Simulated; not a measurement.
# Geometry relaxation of VBr$_{3}$ (part 1 of 2)

- system: VBr$_{3}$ (R-3, 8 atoms in the cell)
- method: DFT, PBE, dispersion d3bj, plane waves, PAW, Ueff = 3.25 eV on V d, spin-polarised

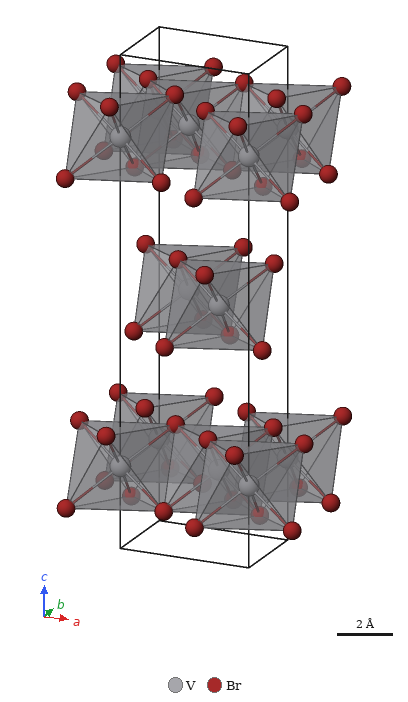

*The structure as given in the input (polyhedral view of the cell 3 times as large as that of the calculation, set on its symmetry axes, seen slightly off an axis; polyhedra are completed across the faces of the cell).*

### The input
```yaml
crystal:
  lattice:
    - [3.2151613249, 1.8562742564, 6.1280872186]
    - [-3.2151613249, 1.8562742564, 6.1280872186]
    - [0.0, -3.7125485128, 6.1280872186]
  atoms:
    - { symbol: V, position: [0.1665562007, 0.1665562007, 0.1665562007], spin: 2.06 }
    - { symbol: V, position: [0.8334437993, 0.8334437993, 0.8334437993], spin: -2.06 }
    - { symbol: Br, position: [0.7653283444, 0.0757620284, 0.4213504796] }
    - { symbol: Br, position: [0.4213504796, 0.7653283444, 0.0757620284] }
    - { symbol: Br, position: [0.0757620284, 0.4213504796, 0.7653283444] }
    - { symbol: Br, position: [0.5786495204, 0.2346716556, 0.9242379716] }
    - { symbol: Br, position: [0.9242379716, 0.5786495204, 0.2346716556] }
    - { symbol: Br, position: [0.2346716556, 0.9242379716, 0.5786495204] }
basis:
  ecutwfc: 300
  ecutrho_ratio: 4
kpoints:
  mp_grid: { grid: [4, 4, 4] }
hamiltonian:
  xc: pbe
  hubbard: { sites: [{ species: V, l: d, u_eff: 3.25 }] }
  dispersion: d3bj
scf:
  occupations: { method: gaussian, width: 0.05 }
  lower_state_search: "off"
output:
  forces: true
  stress: true
  eigenvalues: true
  populations: true
magnetization:
  spin_polarized: true
relax:
  f_tol: 0.01
  max_steps: 30
  cell: { stress_tol: 0.05 }
checkpoint:
  read: start.run
  write: ck
  compress: false
  write_wavefunctions: false
  write_every: 100000
```

Hardware: 4 threads of Arm Neoverse V1, 24 GiB of memory available, shared host.

Launched with:
```bash
dft run input.yaml --threads 4 --pin off --max-ram 10240MiB --backend cpu --events-out ev --progress --plain --runs-dir out
```

### What the program printed
```
Warning: basis.ecutwfc = 300 eV is below the records' recommended 420 eV, and the density's cutoff is lower with it unless basis.ecutrho_ratio is high enough to keep the records' density cutoff: compare with a run at a higher cutoff
Warning: basis.ecutrho_ratio = 4 (ecutrho = 1200 eV) is below the records' recommended 1680 eV
Warning: checkpoint.read: spin seed differs: saved 4707d64bbe64…, current 8e96367447c3…; the loaded state replaces the seed-built initial guess (but the starting_ns of a DFT+U solve that opens without the state's occupation matrices), so the run may converge into the producing seed's basin, or, where the symmetry group that follows from this deck's starting moments and starting_ns does not hold the saved magnetisation, lose that magnetisation at its first build. Where atoms have moved since the state was saved, this difference can also decide whether moments are moved with them. A self-consistent run of this deck without the state starts from its starting moments and, under a DFT+U term, its starting_ns
V: projections on atomic orbitals take those of the free atom [Ne] 3s2 3p6 3d3 4s2, of charge +0.00 (hamiltonian.pseudopotentials.projection_atoms); the dataset's partial waves leave at most 5.8e-7 of an orbital's norm unspanned inside its sphere
Br: projections on atomic orbitals take those of the free atom [Ar 3d10] 4s2 4p5, of charge +0.00 (hamiltonian.pseudopotentials.projection_atoms); the dataset's partial waves leave at most 2.8e-6 of an orbital's norm unspanned inside its sphere
Engine: dft, aarch64-unknown-linux-gnu
Pseudopotentials: kind: paw
Pseudopotential: V, paw, valence charge 13, recommended cutoff 420 eV (normal), V.paw
Pseudopotential: Br, paw, valence charge 7, recommended cutoff 420 eV (normal), Br.paw
Functional definition: PBE
  parameter kappa = 0.804
  parameter beta = 0.06672455060314922
  exchange = pbe_x(kappa = kappa, mu = beta*pi^2/3)
  correlation = pbe_c(beta = beta)
Crystal: 8 atoms, lattice volume = 219.443 Å³
Basis set: ecut = 300 eV, 2615 PW (Γ), exchange–correlation on 90×90×90 points (8 copies of the dense FFT grid, shifted against one another)
Bands: 45, of which v1, the nominal top of the filled ones, is band 34 counted from 1 (33 counted from 0)
Symmetry: 1 space group operations
k-points: 36 of 64 (time reversal used)
Non-local potential: V, projectors of the file, l = 0: 3, l = 1: 2, l = 2: 3, l = 3: 1
Non-local potential: Br, projectors of the file, l = 0: 2, l = 1: 2, l = 2: 2
PAW form: soft (Blöchl's): semilocal exchange-correlation on the pseudo side does not see the compensation charge
PAW one-centre angular grid: V, 590 points (default); XC on 64 Gauss nodes
PAW one-centre angular grid: Br, 110 points (default); XC on 64 Gauss nodes
Initial density: read from a saved state, or passed on in memory by an earlier SCF of this step, an earlier step, the calling program or the single point that the run made first
Starting moments: Σ|m| = 4.12 μB on 2 of 8 sites; this step starts from the density that it was given
Initial wavefunctions: pseudopotential atomic-orbital guess
Functional: x = pbe(κ = 0.804, μ = 0.2195149727645171), c = pbe(β = 0.06672455060314922)
iter 1 solved again at ethr=1.09e-6 eV; its pass at ethr=3.10e-3 eV (dr2=7.40e-4 eV) is discarded
SCF iter   1: F=—  HF=-22528.713186 eV  |F-HF|=—  |Δ(HF+E_count)|=         —  Δρ=4.13e-6 (↑4.13e-6 ↓4.12e-6)  dr2=2.84e-8  dr2_m=1.52e-8  M=0.000 μB ∫|m|=4.666 μB  β_m=0.30  ethr=1.09e-6  ⟨swp⟩=3.1  Hψ=24296  notcnv=0
eigensolver tolerance schedule: the retry pair's looser diagonalisation over-reported the residual by 26039.69 of it (diagonalisation noise at an unbounded share of the residual, at the tolerance the schedule requests for it); recorded, not acted on — ethr = c·dr2/N_el stays at c = 1.0e-1
preconditioner: auto → Resta (q_TF=auto, 2.244 Å⁻¹)  ε∞=5.1  [insulator: Δε(μ)=1.566 eV  Ē_g=8.934 eV  σ=0.050 eV  W_gap=1.00  n_scr=46 (ndim 8)  ℏωp=18.1 eV  f_vac=0.034  D(μ)=0.00/eV (n_scr^D=0)  ε∞_Penn≈5.1]
spin=Collinear: Resta preconditioning applied to the charge; magnetization (m = ρ↑ − ρ↓) channel mixes plain (no charge-response kernel on spin).
SCF iter   2: F=—  HF=-22528.713350 eV  |F-HF|=—  |Δ(HF+E_count)|=   1.64e-4  Δρ=3.84e-6 (↑3.84e-6 ↓3.83e-6)  dr2=2.47e-8  dr2_m=1.45e-8  M=0.000 μB ∫|m|=4.666 μB  β_m=0.65  ethr=4.18e-11  ⟨swp⟩=11.0  Hψ=16498  notcnv=0
SCF iter   3: F=-22528.713350 eV  HF=-22528.713350 eV  |F-HF|=6.23e-8  |Δ(HF+E_count)|=   8.64e-8  Δρ=3.66e-6 (↑3.66e-6 ↓3.66e-6)  dr2=1.93e-8  dr2_m=1.36e-8  M=0.000 μB ∫|m|=4.666 μB  ethr=3.64e-11  ⟨swp⟩=1.2  Hψ=9531  notcnv=0
SCF 1 converged in 3 iterations: F = -22528.713350 eV  dr2 = 1.93e-8
  greatest PAW one-centre occupation: 1.002 electrons in one spin orbital (limit 2), on the V atom at site 1 (counted from 0), in its partial waves of l = 1
relax step   1: F+E_penalty+E_count = -22528.71334989 eV  Δ(F+E_penalty+E_count) = +0.000e0 eV  max|allowed force component| = 1.226e-1 eV/Å  Δτ_max = 0.0000 Å  P = +0.018 GPa  Ω = 219.443 Å³  (3 SCF iters, dr2 threshold 1.00e-7 eV, accepted)
Crystal: 8 atoms, lattice volume = 219.626 Å³
Basis set: ecut = 300 eV, 2603 PW (Γ), exchange–correlation on 90×90×90 points (8 copies of the dense FFT grid, shifted against one another)
Initial density: handed on by an earlier stage of this run
Initial wavefunctions: those handed on with the density
iter 1 solved again at ethr=5.17e-5 eV; its pass at ethr=3.10e-3 eV (dr2=3.52e-2 eV) is discarded
SCF iter   1: F=—  HF=-22528.676704 eV  |F-HF|=—  |Δ(HF+E_count)|=         —  Δρ=2.39e-3 (↑2.39e-3 ↓2.39e-3)  dr2=3.54e-2  dr2_m=1.94e-3  M=0.000 μB ∫|m|=4.679 μB  β_m=0.30  ethr=5.17e-5  ⟨swp⟩=3.0  Hψ=16470  notcnv=0
preconditioner: auto → Resta (q_TF=auto, 2.244 Å⁻¹)  ε∞=5.1  [insulator: Δε(μ)=1.614 eV  Ē_g=8.922 eV  σ=0.050 eV  W_gap=1.00  n_scr=46 (ndim 8)  ℏωp=18.1 eV  f_vac=0.040  D(μ)=0.00/eV (n_scr^D=0)  ε∞_Penn≈5.1]
spin=Collinear: Resta preconditioning applied to the charge; magnetization (m = ρ↑ − ρ↓) channel mixes plain (no charge-response kernel on spin).
SCF iter   2: F=—  HF=-22528.674305 eV  |F-HF|=—  |Δ(HF+E_count)|=   2.40e-3  Δρ=1.74e-3 (↑1.74e-3 ↓1.74e-3)  dr2=1.75e-2  dr2_m=1.13e-3  M=0.000 μB ∫|m|=4.677 μB  β_m=0.65  ethr=5.17e-5  ⟨swp⟩=1.0  Hψ=3240  notcnv=0
SCF iter   3: F=—  HF=-22528.675783 eV  |F-HF|=—  |Δ(HF+E_count)|=   1.48e-3  Δρ=7.92e-4 (↑7.92e-4 ↓7.92e-4)  dr2=5.51e-3  dr2_m=2.50e-4  M=0.000 μB ∫|m|=4.688 μB  β_m=0.57  ethr=2.57e-5  ⟨swp⟩=2.1  Hψ=5464  notcnv=0
SCF iter   4: F=—  HF=-22528.675785 eV  |F-HF|=—  |Δ(HF+E_count)|=   1.93e-6  Δρ=3.06e-4 (↑3.06e-4 ↓3.06e-4)  dr2=4.22e-4  dr2_m=7.50e-5  M=0.000 μB ∫|m|=4.682 μB  β_m=0.78  ethr=8.11e-6  ⟨swp⟩=2.8  Hψ=5738  notcnv=0
SCF iter   5: F=—  HF=-22528.676875 eV  |F-HF|=—  |Δ(HF+E_count)|=   1.09e-3  Δρ=1.61e-4 (↑1.61e-4 ↓1.61e-4)  dr2=1.17e-4  dr2_m=2.05e-5  M=0.000 μB ∫|m|=4.685 μB  β_m=0.89  ethr=6.21e-7  ⟨swp⟩=2.0  Hψ=5616  notcnv=0
SCF iter   6: F=—  HF=-22528.677150 eV  |F-HF|=—  |Δ(HF+E_count)|=   2.76e-4  Δρ=1.19e-4 (↑1.19e-4 ↓1.19e-4)  dr2=3.71e-5  dr2_m=1.33e-5  M=0.000 μB ∫|m|=4.684 μB  β_m=0.95  ethr=1.71e-7  ⟨swp⟩=2.0  Hψ=5612  notcnv=0
SCF iter   7: F=—  HF=-22528.677380 eV  |F-HF|=—  |Δ(HF+E_count)|=   2.30e-4  Δρ=1.05e-4 (↑1.05e-4 ↓1.05e-4)  dr2=1.50e-5  dr2_m=1.16e-5  M=0.000 μB ∫|m|=4.684 μB  β_m=0.97  ethr=5.45e-8  ⟨swp⟩=2.1  Hψ=5656  notcnv=0
SCF iter   8: F=—  HF=-22528.677617 eV  |F-HF|=—  |Δ(HF+E_count)|=   2.36e-4  Δρ=9.60e-5 (↑9.59e-5 ↓9.60e-5)  dr2=1.28e-5  dr2_m=9.55e-6  M=0.000 μB ∫|m|=4.684 μB  β_m=0.28  ethr=2.21e-8  ⟨swp⟩=2.0  Hψ=5688  notcnv=0
SCF iter   9: F=—  HF=-22528.677868 eV  |F-HF|=—  |Δ(HF+E_count)|=   2.52e-4  Δρ=8.34e-5 (↑8.34e-5 ↓8.34e-5)  dr2=1.00e-5  dr2_m=7.28e-6  M=0.000 μB ∫|m|=4.684 μB  β_m=0.25  ethr=1.88e-8  ⟨swp⟩=2.0  Hψ=5688  notcnv=0
SCF iter  10: F=—  HF=-22528.678203 eV  |F-HF|=—  |Δ(HF+E_count)|=   3.35e-4  Δρ=6.52e-5 (↑6.51e-5 ↓6.52e-5)  dr2=6.21e-6  dr2_m=4.34e-6  M=0.000 μB ∫|m|=4.685 μB  β_m=0.53  ethr=1.47e-8  ⟨swp⟩=2.0  Hψ=5688  notcnv=0
SCF iter  11: F=—  HF=-22528.678637 eV  |F-HF|=—  |Δ(HF+E_count)|=   4.34e-4  Δρ=6.14e-5 (↑6.01e-5 ↓6.14e-5)  dr2=7.35e-6  dr2_m=3.65e-6  M=0.000 μB ∫|m|=4.685 μB  β_m=0.87  ethr=9.14e-9  ⟨swp⟩=3.0  Hψ=8136  notcnv=0
SCF iter  12: F=—  HF=-22528.678677 eV  |F-HF|=—  |Δ(HF+E_count)|=   4.02e-5  Δρ=6.81e-5 (↑6.81e-5 ↓6.81e-5)  dr2=6.90e-6  dr2_m=4.78e-6  M=0.000 μB ∫|m|=4.685 μB  β_m=0.94  ethr=9.14e-9  ⟨swp⟩=3.0  Hψ=7549  notcnv=0
SCF iter  13: F=—  HF=-22528.678699 eV  |F-HF|=—  |Δ(HF+E_count)|=   2.24e-5  Δρ=6.38e-5 (↑6.38e-5 ↓4.27e-5)  dr2=2.90e-5  dr2_m=1.01e-6  M=0.000 μB ∫|m|=4.686 μB  β_m=0.76  ethr=9.14e-9  ⟨swp⟩=2.0  Hψ=5688  notcnv=0
SCF iter  14: F=—  HF=-22528.678702 eV  |F-HF|=—  |Δ(HF+E_count)|=   2.95e-6  Δρ=2.27e-5 (↑2.18e-5 ↓2.27e-5)  dr2=9.38e-7  dr2_m=4.37e-7  M=0.000 μB ∫|m|=4.686 μB  β_m=0.83  ethr=9.14e-9  ⟨swp⟩=2.0  Hψ=5688  notcnv=0
SCF iter  15: F=-22528.678707 eV  HF=-22528.678706 eV  |F-HF|=1.09e-7  |Δ(HF+E_count)|=   4.04e-6  Δρ=6.93e-6 (↑6.93e-6 ↓6.88e-6)  dr2=1.88e-7  dr2_m=4.24e-8  M=0.000 μB ∫|m|=4.686 μB  ethr=1.18e-9  ⟨swp⟩=7.8  Hψ=14663  notcnv=0
SCF 2 converged in 15 iterations: F = -22528.678707 eV  dr2 = 1.88e-7
relax step   2: F+E_penalty+E_count = -22528.67870656 eV  Δ(F+E_penalty+E_count) = +3.464e-2 eV  max|allowed force component| = 2.594e-1 eV/Å  Δτ_max = 0.1808 Å  P = -0.039 GPa  Ω = 219.626 Å³  energy of the carried Pulay correction = -3.805e-3 eV  (15 SCF iters, dr2 threshold 8.00e-7 eV, rejected (line search))
[... from here on the SCF iterations and repeated set-up lines of each step are left out, up to the last step ...]
SCF 3 converged in 23 iterations: F = -22528.676163 eV  dr2 = 2.94e-11
relax step   3: F+E_penalty+E_count = -22528.67616269 eV  Δ(F+E_penalty+E_count) = +3.719e-2 eV  max|allowed force component| = 3.248e-2 eV/Å  Δτ_max = 0.0861 Å  P = -0.260 GPa  Ω = 222.037 Å³  energy of the carried Pulay correction = -5.363e-2 eV  (23 SCF iters, accepted)
SCF 4 converged in 11 iterations: F = -22528.750531 eV  dr2 = 8.50e-8
relax step   4: F+E_penalty+E_count = -22528.75053145 eV  Δ(F+E_penalty+E_count) = -7.437e-2 eV  max|allowed force component| = 2.792e-2 eV/Å  Δτ_max = 0.0201 Å  P = +0.327 GPa  Ω = 218.445 Å³  energy of the carried Pulay correction = +2.078e-2 eV  (11 SCF iters, dr2 threshold 3.03e-7 eV, rejected (line search))
SCF 5 converged in 21 iterations: F = -22528.701387 eV  dr2 = 1.40e-11
relax step   5: F+E_penalty+E_count = -22528.70138669 eV  Δ(F+E_penalty+E_count) = -2.522e-2 eV  max|allowed force component| = 2.224e-2 eV/Å  Δτ_max = 0.0188 Å  P = -0.089 GPa  Ω = 220.912 Å³  energy of the carried Pulay correction = -3.045e-2 eV  (21 SCF iters, accepted)
SCF 6 converged in 6 iterations: F = -22528.712621 eV  dr2 = 4.51e-8
relax step   6: F+E_penalty+E_count = -22528.71262113 eV  Δ(F+E_penalty+E_count) = -1.123e-2 eV  max|allowed force component| = 7.865e-3 eV/Å  Δτ_max = 0.0130 Å  P = -0.034 GPa  Ω = 220.403 Å³  energy of the carried Pulay correction = -1.992e-2 eV  (6 SCF iters, dr2 threshold 8.01e-8 eV, accepted)
SCF 7 converged in 18 iterations: F = -22528.732325 eV  dr2 = 2.33e-12
relax step   7: F+E_penalty+E_count = -22528.73232516 eV  Δ(F+E_penalty+E_count) = -1.970e-2 eV  max|allowed force component| = 7.971e-3 eV/Å  Δτ_max = 0.0000 Å  P = +0.073 GPa  Ω = 220.403 Å³  stress off target by 2.39e-1 GPa  SCF on the basis re-selected at this cell (its energy is not comparable with the rows above)  (18 SCF iters)
SCF 8 converged in 7 iterations: F = -22528.720579 eV  dr2 = 3.38e-8
relax step   8: F+E_penalty+E_count = -22528.72057909 eV  Δ(F+E_penalty+E_count) = +1.175e-2 eV  max|allowed force component| = 1.145e-2 eV/Å  Δτ_max = 0.0184 Å  P = -0.025 GPa  Ω = 220.895 Å³  energy of the carried Pulay correction = -1.236e-2 eV  (7 SCF iters, dr2 threshold 1.43e-7 eV, accepted)
SCF 9 converged in 7 iterations: F = -22528.723168 eV  dr2 = 2.09e-9
relax step   9: F+E_penalty+E_count = -22528.72316821 eV  Δ(F+E_penalty+E_count) = -2.589e-3 eV  max|allowed force component| = 2.776e-3 eV/Å  Δτ_max = 0.0098 Å  P = +0.011 GPa  Ω = 220.808 Å³  energy of the carried Pulay correction = -1.002e-2 eV  (7 SCF iters, dr2 threshold 8.20e-9 eV, accepted)
SCF 10 converged in 16 iterations: F = -22528.731411 eV  dr2 = 2.33e-11
relax step  10: F+E_penalty+E_count = -22528.73141073 eV  Δ(F+E_penalty+E_count) = -8.243e-3 eV  max|allowed force component| = 4.074e-3 eV/Å  Δτ_max = 0.0000 Å  P = +0.065 GPa  Ω = 220.808 Å³  stress off target by 1.67e-1 GPa  SCF on the basis re-selected at this cell (its energy is not comparable with the rows above)  (16 SCF iters)
SCF 11 converged in 6 iterations: F = -22528.724556 eV  dr2 = 1.85e-8
relax step  11: F+E_penalty+E_count = -22528.72455617 eV  Δ(F+E_penalty+E_count) = +6.855e-3 eV  max|allowed force component| = 3.615e-3 eV/Å  Δτ_max = 0.0041 Å  P = +0.034 GPa  Ω = 221.107 Å³  energy of the carried Pulay correction = -7.218e-3 eV  (6 SCF iters, dr2 threshold 6.97e-8 eV, accepted)
SCF 12 converged in 12 iterations: F = -22528.732001 eV  dr2 = 2.48e-11
relax step  12: F+E_penalty+E_count = -22528.73200112 eV  Δ(F+E_penalty+E_count) = -7.445e-3 eV  max|allowed force component| = 3.082e-3 eV/Å  Δτ_max = 0.0000 Å  P = +0.051 GPa  Ω = 221.107 Å³  stress off target by 1.16e-1 GPa  SCF on the basis re-selected at this cell (its energy is not comparable with the rows above)  (12 SCF iters)
SCF 13 converged in 6 iterations: F = -22528.723202 eV  dr2 = 2.72e-8
relax step  13: F+E_penalty+E_count = -22528.72320169 eV  Δ(F+E_penalty+E_count) = +8.799e-3 eV  max|allowed force component| = 1.595e-3 eV/Å  Δτ_max = 0.0036 Å  P = +0.017 GPa  Ω = 221.503 Å³  energy of the carried Pulay correction = -9.012e-3 eV  (6 SCF iters, dr2 threshold 3.38e-8 eV, accepted)
SCF 14 converged in 8 iterations: F = -22528.732136 eV  dr2 = 1.89e-11
relax step  14: F+E_penalty+E_count = -22528.73213650 eV  Δ(F+E_penalty+E_count) = -8.935e-3 eV  max|allowed force component| = 1.612e-3 eV/Å  Δτ_max = 0.0000 Å  P = +0.026 GPa  Ω = 221.503 Å³  stress off target by 7.29e-2 GPa  SCF on the basis re-selected at this cell (its energy is not comparable with the rows above)  (8 SCF iters)
SCF 15 converged in 6 iterations: F = -22528.725773 eV  dr2 = 1.02e-8
relax step  15: F+E_penalty+E_count = -22528.72577284 eV  Δ(F+E_penalty+E_count) = +6.364e-3 eV  max|allowed force component| = 8.214e-4 eV/Å  Δτ_max = 0.0029 Å  P = +0.002 GPa  Ω = 221.789 Å³  energy of the carried Pulay correction = -6.453e-3 eV  (6 SCF iters, dr2 threshold 1.33e-8 eV, accepted)
iter 1 solved again at ethr=1.04e-6 eV; its pass at ethr=3.10e-3 eV (dr2=7.10e-4 eV) is discarded
SCF iter   1: F=—  HF=-22528.731918 eV  |F-HF|=—  |Δ(HF+E_count)|=         —  Δρ=2.49e-5 (↑2.45e-5 ↓2.49e-5)  dr2=1.59e-6  dr2_m=1.48e-7  M=0.000 μB ∫|m|=4.668 μB  β_m=0.30  ethr=1.04e-6  ⟨swp⟩=3.1  Hψ=24064  notcnv=0
eigensolver tolerance schedule: the retry pair's looser diagonalisation over-reported the residual by 446.77 of it (diagonalisation noise at 0.18 of the residual, at the tolerance the schedule requests for it); recorded, not acted on — ethr = c·dr2/N_el stays at c = 1.0e-1
preconditioner: auto → Resta (q_TF=auto, 2.240 Å⁻¹)  ε∞=5.0  [insulator: Δε(μ)=1.618 eV  Ē_g=8.941 eV  σ=0.050 eV  W_gap=1.00  n_scr=46 (ndim 8)  ℏωp=18.0 eV  f_vac=0.039  D(μ)=0.00/eV (n_scr^D=0)  ε∞_Penn≈5.0]
spin=Collinear: Resta preconditioning applied to the charge; magnetization (m = ρ↑ − ρ↓) channel mixes plain (no charge-response kernel on spin).
SCF iter   2: F=—  HF=-22528.732015 eV  |F-HF|=—  |Δ(HF+E_count)|=   9.66e-5  Δρ=1.44e-5 (↑1.44e-5 ↓1.44e-5)  dr2=5.47e-7  dr2_m=5.15e-8  M=0.000 μB ∫|m|=4.668 μB  β_m=0.39  ethr=2.33e-9  ⟨swp⟩=3.0  Hψ=6083  notcnv=0
SCF iter   3: F=—  HF=-22528.732033 eV  |F-HF|=—  |Δ(HF+E_count)|=   1.84e-5  Δρ=8.85e-6 (↑8.84e-6 ↓8.85e-6)  dr2=1.96e-7  dr2_m=2.00e-8  M=0.000 μB ∫|m|=4.668 μB  β_m=0.69  ethr=8.05e-10  ⟨swp⟩=1.6  Hψ=4533  notcnv=0
SCF iter   4: F=—  HF=-22528.732044 eV  |F-HF|=—  |Δ(HF+E_count)|=   1.11e-5  Δρ=1.75e-6 (↑1.72e-6 ↓1.75e-6)  dr2=1.28e-8  dr2_m=3.05e-9  M=0.000 μB ∫|m|=4.668 μB  β_m=0.84  ethr=2.88e-10  ⟨swp⟩=2.1  Hψ=5519  notcnv=0
SCF iter   5: F=—  HF=-22528.732045 eV  |F-HF|=—  |Δ(HF+E_count)|=   3.41e-8  Δρ=1.27e-6 (↑1.27e-6 ↓1.22e-6)  dr2=2.95e-9  dr2_m=1.65e-9  M=0.000 μB ∫|m|=4.668 μB  β_m=0.92  ethr=1.89e-11  ⟨swp⟩=2.2  Hψ=5469  notcnv=0
SCF iter   6: F=—  HF=-22528.732045 eV  |F-HF|=—  |Δ(HF+E_count)|=   2.23e-8  Δρ=1.45e-6 (↑1.45e-6 ↓1.20e-6)  dr2=9.00e-9  dr2_m=1.31e-9  M=0.000 μB ∫|m|=4.668 μB  β_m=0.96  ethr=4.34e-12  ⟨swp⟩=2.0  Hψ=5687  notcnv=0
SCF iter   7: F=—  HF=-22528.732045 eV  |F-HF|=—  |Δ(HF+E_count)|=   2.86e-8  Δρ=1.57e-6 (↑1.16e-6 ↓1.57e-6)  dr2=1.18e-8  dr2_m=1.30e-9  M=0.000 μB ∫|m|=4.668 μB  β_m=0.98  ethr=4.34e-12  ⟨swp⟩=2.0  Hψ=5688  notcnv=0
SCF iter   8: F=—  HF=-22528.732045 eV  |F-HF|=—  |Δ(HF+E_count)|=   5.46e-8  Δρ=1.21e-6 (↑1.16e-6 ↓1.21e-6)  dr2=8.29e-9  dr2_m=9.21e-10  M=0.000 μB ∫|m|=4.668 μB  β_m=0.99  ethr=4.34e-12  ⟨swp⟩=2.0  Hψ=5688  notcnv=0
SCF iter   9: F=—  HF=-22528.732045 eV  |F-HF|=—  |Δ(HF+E_count)|=   8.35e-8  Δρ=7.00e-7 (↑6.98e-7 ↓7.00e-7)  dr2=2.57e-9  dr2_m=2.52e-10  M=0.000 μB ∫|m|=4.668 μB  β_m=0.99  ethr=4.34e-12  ⟨swp⟩=3.0  Hψ=7999  notcnv=0
SCF iter  10: F=—  HF=-22528.732045 eV  |F-HF|=—  |Δ(HF+E_count)|=   1.43e-8  Δρ=3.77e-7 (↑3.77e-7 ↓3.75e-7)  dr2=7.30e-10  dr2_m=1.13e-10  M=0.000 μB ∫|m|=4.668 μB  β_m=0.99  ethr=3.78e-12  ⟨swp⟩=2.0  Hψ=5688  notcnv=0
SCF iter  11: F=—  HF=-22528.732045 eV  |F-HF|=—  |Δ(HF+E_count)|=   9.14e-9  Δρ=1.89e-7 (↑1.89e-7 ↓1.89e-7)  dr2=6.32e-11  dr2_m=3.55e-11  M=0.000 μB ∫|m|=4.668 μB  β_m=1.00  ethr=1.00e-12  ⟨swp⟩=3.2  Hψ=15292  notcnv=0
SCF iter  12: F=—  HF=-22528.732045 eV  |F-HF|=—  |Δ(HF+E_count)|=   2.03e-9  Δρ=1.29e-7 (↑1.29e-7 ↓1.29e-7)  dr2=3.06e-11  dr2_m=1.66e-11  M=0.000 μB ∫|m|=4.668 μB  β_m=1.00  ethr=1.00e-12  ⟨swp⟩=5.0  Hψ=12240  notcnv=0
SCF iter  13: F=-22528.732045 eV  HF=-22528.732045 eV  |F-HF|=6.18e-11  |Δ(HF+E_count)|=  5.60e-10  Δρ=1.11e-7 (↑1.10e-7 ↓1.11e-7)  dr2=1.63e-11  dr2_m=1.28e-11  M=0.000 μB ∫|m|=4.668 μB  ethr=1.00e-12  ⟨swp⟩=4.9  Hψ=11173  notcnv=0
SCF 16 converged in 13 iterations: F = -22528.732045 eV  dr2 = 1.63e-11
relax step  16: F+E_penalty+E_count = -22528.73204475 eV  Δ(F+E_penalty+E_count) = -6.272e-3 eV  max|allowed force component| = 9.198e-4 eV/Å  Δτ_max = 0.0000 Å  P = +0.009 GPa  Ω = 221.789 Å³  stress off target by 4.31e-2 GPa  SCF on the basis re-selected at this cell (its energy is not comparable with the rows above)  (13 SCF iters)
```

Run time: the run behind this (8 atoms in its input) needed 4.6 min of wall time on 4 threads of Arm Neoverse V1. The machine was shared, and the program was a development build.
